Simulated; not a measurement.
# HfN/AlN/TaN: predicting the conductance of a thicker barrier

How it was computed: unnamed code, plane waves with PAW datasets, PBE. Interfaces are relaxed in a short slab (with D3(BJ) where the barrier is layered), set between ideal electrode layers that go on as semi-infinite leads, and the zero-bias conductance G at 300 K comes from T(E) on a typed mesh. The error is the largest of the program's estimates from energy step, mesh, the leads' potential steps and neutrality; its separate bound for narrow resonances between the energies solved isn't counted and can be far larger. The lower electrode is HfN (rock salt 001), the upper TaN (rock salt 001) and the barrier AlN (zinc blende 001), on a net of side 3.203 Å; d is the distance between the electrodes' last planes.

Runs in hand:

| planes in the barrier | d (Å) | G (S/m²) | error (%) | lead step (meV) |
| --- | --- | --- | --- | --- |
| 5 | 8.05 | 1.95e12 | 31 | 12 |
| 7 | 10.18 | 1.55e11 | 23 | 12 |
| 9 | 12.31 | 3.40e10 | 38 | 12 |
| 11 | 14.44 | 2.91e9 | 32 | 12 |

**Question.** A further run has 13 planes, d = 16.56 Å. Fit G ∝ exp(−βd) to the rows shown and predict its conductance.

A: Take y = ln G: 28.30, 25.77, 24.25 and 21.79. The means are d = 11.24 Å and y = 25.03; Σ(Δd Δy) = −22.41 and Σ(Δd)² = 22.68, so the slope is −0.988 Å⁻¹ (β = 0.988 Å⁻¹). At d = 16.56 Å, y = 25.03 − 0.988 × 5.31 = 19.78, or G = 3.88e8 S/m².

What the calculation gave: The run gave 6.30e8 S/m², with an error estimate of 45 % and a lead step of 12 meV. The prediction is 0.615 times that, too low by 38 %. That lies within the runs' own error estimates, carried through the fit.

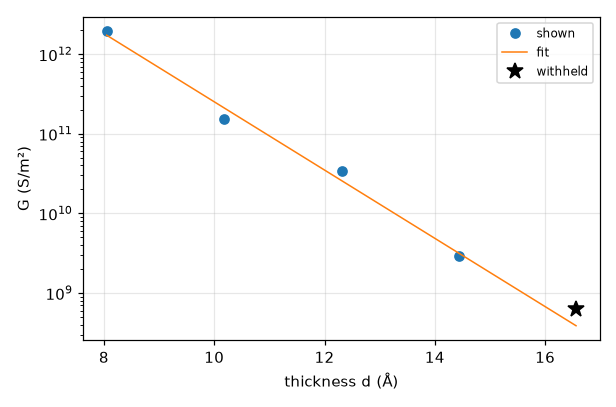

Fit and withheld run.

**Limits.** The interfaces are ideal, one cell wide, strained to a common net and relaxed from one registry with their symmetry kept. PBE's gaps are too small, so true decay constants are likely larger where the Fermi level lies deep in a gap. No spin-orbit coupling, phonons, disorder or image charges enter. The rows shown are chosen by tests on error estimates (under 100 to 120 %), lead steps (under 150 meV, though the program warns over 25), intact interfaces and, for fits, a steady trend in the rows shown; the data set holds 414 series of this kind, and not all pass.

Wall times in the study that this comes from, which may hold more runs than are used here (PBE, cutoff 420 eV), all on 8 threads of Arm Neoverse V2, shared host:

| run | formula | atoms | k-mesh | wall time |
| --- | --- | --- | --- | --- |
| cell relaxation | HfN | 4 | 10×10×7 | 3.7 s |
| cell relaxation | TaN | 4 | 10×10×7 | 3.7 s |
| relaxation of atoms | Hf4Ta4Al4N13 | 25 | 8×8×1 | 2.9 min |
| SCF and transmission | Hf12Ta12Al2N27 | 53 | 8×8×1 | 10 min |
| SCF and transmission | Hf12Ta12Al3N28 | 55 | 8×8×1 | 11 min |
| SCF and transmission | Hf12Ta12Al4N29 | 57 | 8×8×1 | 12 min |
| SCF and transmission | Hf12Ta12Al5N30 | 59 | 8×8×1 | 12 min |
| SCF and transmission | Hf12Ta12Al6N31 | 61 | 8×8×1 | 13 min |
